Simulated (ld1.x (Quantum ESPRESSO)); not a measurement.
# A PAW potential for terbium, from input to tests, part 2 of 2

Aim: build the potential from the settings below, then test how well it stands in for the atom: other configurations, scattering, ghost states and the plane-wave cutoff that it needs.

ld1.x (Quantum ESPRESSO) 7.5; PBE, scalar-relativistic. The steps go on from the part before.

## 3. Configuration tests

File Tb.test.in:

```
 &input
   title='Tb', zed=65., rel=1, dft='PBE', iswitch=2,
   config='[Xe] 4f9 5d0 6s2 6p0'
 /
 &test
   file_pseudo='Tb.UPF', nconf=8,
   configts(1)='4f9 5s2 5p6 5d0 6s2 6p0',
   configts(2)='4f9 5s2 5p6 5d0 6s1 6p0',
   configts(3)='4f9 5s2 5p6 5d0 6s0 6p0',
   configts(4)='4f8 5s2 5p6 5d0 6s0 6p0',
   configts(5)='4f7 5s2 5p6 5d0 6s0 6p0',
   configts(6)='4f8 5s2 5p6 5d0 6s2 6p0',
   configts(7)='4f9 5s2 5p6 5d0 6s1 6p1',
   configts(8)='4f9 5s2 5p6 5d0 6s0 6p2'
 /
```

Started as:

```console
ld1.x < Tb.test.in > Tb.test.out
```

Tb.test.out, the pseudopotential blocks, each with the warnings that came before it:

```text
     Warning: n=3, l=1 expected 1 nodes, found 0
     ---------------------- Testing the pseudopotential ----------------------

     Tb
     scalar relativistic calculation

     atomic number is 65.00   valence charge is 19.00
     dft =SLA  PW   PBX  PBC   lsd =0 sic =0 latt =0  beta=0.20 tr2=1.0E-14
     mesh =1263 r(mesh) =  99.54529 xmin = -7.00 dx = 0.01250

     n l     nl             e AE (Ry)        e PS (Ry)    De AE-PS (Ry)
     4 3     4F   1( 9.00)       -0.22265       -0.22277        0.00012
     1 0     5S   1( 2.00)       -3.48997       -3.49008        0.00011
     2 1     5P   1( 6.00)       -1.82491       -1.82498        0.00007
     3 2     5D   1( 0.00)       -0.09556       -0.09561        0.00005
     2 0     6S   1( 2.00)       -0.27228       -0.27231        0.00004
     3 1     6P   1( 0.00)       -0.08613       -0.08613        0.00000

     eps = 3.8E-15  iter = 11

     Etot =  -23417.890058 Ry,  -11708.945029 Ha, -318616.625721 eV
     Etotps =  -728.466367 Ry,    -364.233183 Ha,   -9911.289836 eV

     Ekin =     492.767756 Ry,     246.383878 Ha,    6704.446870 eV
     Encl =    -953.921147 Ry,    -476.960573 Ha,  -12978.758385 eV
     Ehrt =     244.431768 Ry,     122.215884 Ha,    3325.663624 eV
     Ecxc =    -511.744744 Ry,    -255.872372 Ha,   -6962.641946 eV
     (Ecc =     -19.777968 Ry,      -9.888984 Ha,    -269.092962 eV)

     ---------------------- End of pseudopotential test ----------------------

     Warning: n=1, l=0 expected 0 nodes, found 1
     Warning: n=2, l=1 expected 0 nodes, found 1
     Warning: n=4, l=3 expected 0 nodes, found 1
     ---------------------- Testing the pseudopotential ----------------------

     Tb
     scalar relativistic calculation

     atomic number is 65.00   valence charge is 19.00
     dft =SLA  PW   PBX  PBC   lsd =0 sic =0 latt =0  beta=0.20 tr2=1.0E-14
     mesh =1263 r(mesh) =  99.54529 xmin = -7.00 dx = 0.01250

     n l     nl             e AE (Ry)        e PS (Ry)    De AE-PS (Ry)
     4 3     4F   1( 9.00)       -0.68946       -0.68918       -0.00028
     1 0     5S   1( 2.00)       -3.96157       -3.95888       -0.00269
     2 1     5P   1( 6.00)       -2.29533       -2.29771        0.00238
     3 2     5D   1( 0.00)       -0.51132       -0.51072       -0.00061
     2 0     6S   1( 1.00)       -0.64230       -0.64148       -0.00082
     3 1     6P   1( 0.00)       -0.39677       -0.13474       -0.26203  !

     eps = 4.8E-15  iter = 17

     Etot =  -23417.437082 Ry,  -11708.718541 Ha, -318610.462666 eV
     Etotps =  -728.013477 Ry,    -364.006738 Ha,   -9905.127956 eV
     dEtot_ae =       0.452976 Ry
     dEtot_ps =       0.452890 Ry,   Delta E=       0.000086 Ry

     Ekin =     492.563179 Ry,     246.281590 Ha,    6701.663464 eV
     Encl =    -944.924870 Ry,    -472.462435 Ha,  -12856.357811 eV
     Ehrt =     235.817922 Ry,     117.908961 Ha,    3208.466285 eV
     Ecxc =    -511.469708 Ry,    -255.734854 Ha,   -6958.899894 eV
     (Ecc =     -19.777968 Ry,      -9.888984 Ha,    -269.092962 eV)

     ---------------------- End of pseudopotential test ----------------------

     ---------------------- Testing the pseudopotential ----------------------

     Tb
     scalar relativistic calculation

     atomic number is 65.00   valence charge is 19.00
     dft =SLA  PW   PBX  PBC   lsd =0 sic =0 latt =0  beta=0.20 tr2=1.0E-14
     mesh =1263 r(mesh) =  99.54529 xmin = -7.00 dx = 0.01250

     n l     nl             e AE (Ry)        e PS (Ry)    De AE-PS (Ry)
     4 3     4F   1( 9.00)       -1.23653       -1.23860        0.00208
     1 0     5S   1( 2.00)       -4.51437       -4.50770       -0.00667  !
     2 1     5P   1( 6.00)       -2.84375       -2.85117        0.00743  !
     3 2     5D   1( 0.00)       -0.99868       -0.99703       -0.00165
     2 0     6S   1( 0.00)       -1.05344       -1.05217       -0.00127
     3 1     6P   1( 0.00)       -0.73916       -0.73673       -0.00243

     eps = 6.8E-15  iter = 22

     Etot =  -23416.590081 Ry,  -11708.295041 Ha, -318598.938634 eV
     Etotps =  -727.167505 Ry,    -363.583753 Ha,   -9893.617926 eV
     dEtot_ae =       1.299977 Ry
     dEtot_ps =       1.298861 Ry,   Delta E=       0.001115 Ry

     Ekin =     491.896654 Ry,     245.948327 Ha,    6692.594929 eV
     Encl =    -934.051368 Ry,    -467.025684 Ha,  -12708.416269 eV
     Ehrt =     226.162770 Ry,     113.081385 Ha,    3077.101239 eV
     Ecxc =    -511.175562 Ry,    -255.587781 Ha,   -6954.897825 eV
     (Ecc =     -19.777968 Ry,      -9.888984 Ha,    -269.092962 eV)

     ---------------------- End of pseudopotential test ----------------------

     ---------------------- Testing the pseudopotential ----------------------

     Tb
     scalar relativistic calculation

     atomic number is 65.00   valence charge is 19.00
     dft =SLA  PW   PBX  PBC   lsd =0 sic =0 latt =0  beta=0.20 tr2=1.0E-14
     mesh =1263 r(mesh) =  99.54529 xmin = -7.00 dx = 0.01250

     n l     nl             e AE (Ry)        e PS (Ry)    De AE-PS (Ry)
     4 3     4F   1( 8.00)       -2.51531       -2.60395        0.08863  !
     1 0     5S   1( 2.00)       -5.62160       -5.65110        0.02950  !
     2 1     5P   1( 6.00)       -3.87641       -3.88842        0.01202  !
     3 2     5D   1( 0.00)       -1.82132       -1.82883        0.00750  !
     2 0     6S   1( 0.00)       -1.67715       -1.69006        0.01291  !
     3 1     6P   1( 0.00)       -1.27135       -1.25455       -0.01679  !

     eps = 2.5E-15  iter = 18

     Etot =  -23414.730380 Ry,  -11707.365190 Ha, -318573.636102 eV
     Etotps =  -725.271827 Ry,    -362.635913 Ha,   -9867.825908 eV
     dEtot_ae =       3.159679 Ry
     dEtot_ps =       3.194540 Ry,   Delta E=      -0.034861 Ry

     Ekin =     479.289463 Ry,     239.644731 Ha,    6521.065344 eV
     Encl =    -900.965177 Ry,    -450.482588 Ha,  -12258.255712 eV
     Ehrt =     205.799349 Ry,     102.899674 Ha,    2800.042784 eV
     Ecxc =    -509.395461 Ry,    -254.697731 Ha,   -6930.678324 eV
     (Ecc =     -19.777968 Ry,      -9.888984 Ha,    -269.092962 eV)

     ---------------------- End of pseudopotential test ----------------------
```

4 tests gave no usable energy difference (4f7 5s2 5p6 5d0 6s0 6p0; 4f8 5s2 5p6 5d0 6s2 6p0; 4f9 5s2 5p6 5d0 6s1 6p1; 4f9 5s2 5p6 5d0 6s0 6p2); the test run stopped with "negative rho".

The tests as a table, with energies relative to 4f9 5s2 5p6 5d0 6s2 6p0. A star marks tests that logged a warning.

```csv
valence configuration,charge,ΔE all-electron (eV),error AE − PS (meV)
4f9 5s2 5p6 5d0 6s1 6p0 *,+1,6.163,+1.2
4f9 5s2 5p6 5d0 6s0 6p0,+2,17.687,+15
4f8 5s2 5p6 5d0 6s0 6p0,+3,42.990,-474
```

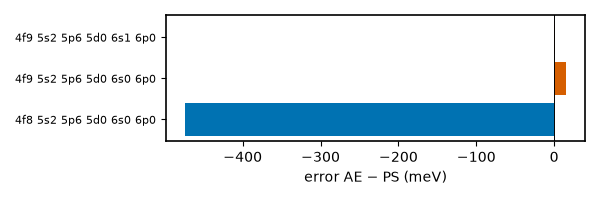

Error of the potential in each test configuration.

## 4. Does it scatter like the atom?

Taken from the files of the generation run. The phase is arctan(r·u′/u) with u = r·R, unwrapped, with energies in Ry. A pole is an energy at which the radial function vanishes at the test radius. The pseudo phase is shifted by a multiple of π to meet the all-electron one at the reference energy. Levels narrower than the energy grid can be missing from the poles. The last column is the largest difference on the grid between −1 and +1 Ry.

```tsv
channel	radius (bohr)	reference (Ry)	poles AE	poles PS	window around the reference with phases within 0.05 rad (Ry)	largest difference near zero (rad)
s	3.79	-0.27	-3.49, 0.72	-3.49, 0.72, 4.94	the whole range	0.001
p	3.79	-0.09	-1.80, 1.54	-1.80, 1.76	below 2.1	0.022
d	3.79	-0.10	0.22, 3.12	0.22, 3.14	below 4.8	0.000
f	3.79	-0.22	-0.21, 2.13	-0.21, 2.17	below 2.9	0.004
```

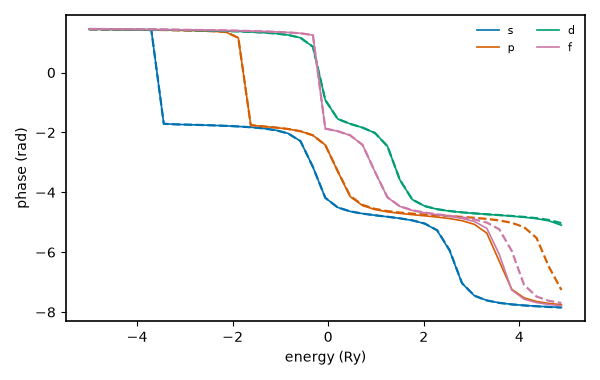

Phases by channel: all-electron solid, pseudo dashed.

## 5. Cutoff and ghost test in a Bessel basis

This step uses the generator's waves and projectors in a separate script. Basis: spherical Bessel functions vanishing at 20 bohr, q² up to the cutoff; potential fixed at the reference.

All-electron valence levels (Ry): 5s -3.4900, 6s -0.2723, 5p -1.8249, 6p -0.0861, 5d -0.0956, 4f -0.2226. The lowest levels of each channel (Ry) by cutoff; the last column sums, over occupied levels, occupation times the distance from the level at 400 Ry. A positive value at high cutoff is not a bound level.

| cutoff (Ry) | s #1 | s #2 | p #1 | p #2 | d #1 | f #1 | Σ f·Δε (mRy) |
| --- | --- | --- | --- | --- | --- | --- | --- |
| 8 | -3.4491 | -0.2503 | -1.8247 | -0.0861 | -0.0717 | 0.0938 | 2975.8 |
| 21 | -3.4897 | -0.2721 | -1.8249 | -0.0861 | -0.0955 | 0.0938 | 2849.8 |
| 45 | -3.4900 | -0.2723 | -1.8249 | -0.0861 | -0.0956 | 0.0936 | 2847.0 |
| 80 | -3.4900 | -0.2723 | -1.8249 | -0.0861 | -0.0956 | -0.2177 | 45.4 |
| 120 | -3.4900 | -0.2723 | -1.8249 | -0.0861 | -0.0956 | -0.2219 | 7.5 |
| 140 | -3.4900 | -0.2723 | -1.8249 | -0.0861 | -0.0956 | -0.2225 | 2.3 |
| 200 | -3.4900 | -0.2723 | -1.8249 | -0.0861 | -0.0956 | -0.2226 | 0.5 |
| 260 | -3.4900 | -0.2723 | -1.8249 | -0.0861 | -0.0956 | -0.2227 | 0.2 |
| 400 | -3.4900 | -0.2723 | -1.8249 | -0.0861 | -0.0956 | -0.2227 | 0.0 |

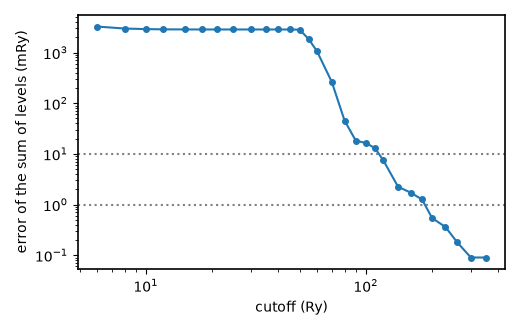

Occupation-weighted error of the valence levels against the cutoff; the dotted lines mark 10 and 1 mRy.

The sum stays within 10 mRy from 120 Ry and within 1 mRy from 200 Ry. The sum leaves out empty levels, which can need more. Ghost test: no level below the all-electron spectrum of its channel (s, p, d, f tested).

## 6. Summary of results

This closing draws on all 2 parts.

```
                                                quantity                                                     value
               cutoffs for 10 and 1 mRy, occupied levels                                         120 Ry and 200 Ry
                                            bound ghosts                                                none found
                            largest test error (AE − PS)  -474 meV, for 4f8 5s2 5p6 5d0 6s0 6p0 (4 tests unsolved)
largest phase difference near zero energy, channels read                                                 0.022 rad
         lowest eigenvalue of the overlap (Bessel basis)                                                 0.276 (s)
```

**Reading.** The worst unpolarised test, 4f8 5s2 5p6 5d0 6s0 6p0, is off by 474 meV on 43.0 eV; by total energies transferability rates as poor. The test run broke off, so later configurations gave nothing; the verdict rests on few tests. By its cutoff, 120 Ry for the looser tolerance, it is hard. The slowest occupied level is 4f: taken alone it needs 120 Ry to come within 1 mRy, against 18 Ry for 6s. The Bessel-basis test finds no level below the valence levels. Near zero energy the phases of the channels with partial waves agree within 0.022 rad. All of this concerns the isolated atom, not yet a solid.

Cost: the calculation behind this took 2 s of wall time on one thread (processor not recorded).
